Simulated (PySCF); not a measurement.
# NBrO (nitrosyl bromide): PBE0/STO-3G

Aim: the vertical ionisation energy of NBrO (nitrosyl bromide) at PBE0/STO-3G, from 2 runs. 

The results are computed with PySCF 2.14.0.

6 further runs of the same task are left out: 6 set aside as unsound or not needed.

### 1 The structure to begin with

NBrO: 3 atoms, total charge 0, spin state singlet. As SMILES, `O=NBr`. The coordinates come from a PBE0-D4/def2-TZVP relaxation.

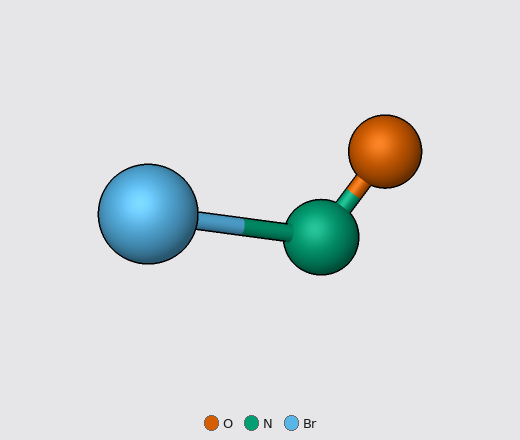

The structure, seen from a chosen angle (oxygen orange, nitrogen teal, bromine blue).

### 2 The energy at PBE0/STO-3G

The input, mol.xyz:

```xyz
3
BrNO
O      0.941780    -0.646800     0.448530
N     -0.044940    -0.636480    -0.092930
Br    -0.896840     1.283280    -0.355590
```

The input, input.py:

```python
from pyscf import gto, dft

mol = gto.M(
    atom='mol.xyz',
    max_memory=1860,
    verbose=3,
    basis='sto-3g',
)

ks = dft.RKS(mol, xc='pbe0')
ks.grids.level = 5
ks.conv_tol = 1e-10
ks.kernel()
if not ks.converged:
    ks = ks.newton().run(ks.mo_coeff, ks.mo_occ)

e_final = ks.e_tot
print('Final energy', e_final)
```

On the command line:

```console
$ OMP_NUM_THREADS=1 python input.py
```

Log:

```text
converged SCF energy = -2673.78929243514
Final energy -2673.789292435141
```

Run time: 3.3 s. Hardware: 1 thread of Arm Neoverse V2, shared host; peak memory 0.23 GiB.

### 3 The doublet cation, same level

The input, calc.py:

```python
from pyscf import gto, dft

mol = gto.Mole()
mol.atom = '''
O      0.941780    -0.646800     0.448530
N     -0.044940    -0.636480    -0.092930
Br    -0.896840     1.283280    -0.355590
'''
mol.verbose = 3
mol.charge = 1
mol.spin = 1
mol.basis = 'sto-3g'
mol.max_memory = 1860
mol.build()

mf = dft.UKS(mol, xc='pbe0')
mf.grids.level = 5
mf.conv_tol = 1e-10
mf.kernel()
if not mf.converged:
    mf = mf.newton().run(mf.mo_coeff, mf.mo_occ)

etot = mf.e_tot
print('Final energy', etot)
```

On the command line:

```console
$ OMP_NUM_THREADS=1 python calc.py
```

Log:

```text
WARN: HOMO -0.420174416159216 >= LUMO -0.420174416159224

converged SCF energy = -2673.48306286913  <S^2> = 0.75166101  2S+1 = 2.0016603
Final energy -2673.4830628691298
```

Run time: 8.7 s. Hardware: 1 thread of Arm Neoverse V2, shared host; peak memory 0.23 GiB.

### 4 Outcome

Level: PBE0/STO-3G.

| quantity | value |
| --- | --- |
| singlet NBrO: total energy | -2673.78929 Eh |
| singlet NBrO: dipole moment | 1.63 D |
| singlet NBrO: HOMO energy | -4.90 eV |
| singlet NBrO: LUMO energy | -0.73 eV |
| singlet NBrO: HOMO–LUMO gap | 4.17 eV |
| doublet cation: total energy | -2673.48306 Eh |
| doublet cation: HOMO energy (highest over α and β) | -14.42 eV |
| doublet cation: LUMO energy (lowest over α and β) | -11.67 eV |
| doublet cation: ⟨S²⟩ | 0.752 |
| vertical ionisation energy (to the doublet cation) | 8.333 eV |

What this shows: The vertical ionisation energy comes to 8.33 eV (192 kcal/mol). −ε(HOMO) before ionisation, 4.90 eV, is 3.43 eV below this ionisation energy. In a minimal basis such a difference can be off by several eV, whatever the method. Mulliken charges (singlet NBrO) run from -0.11 on Br3 to +0.09 on N2; they depend strongly on the basis.
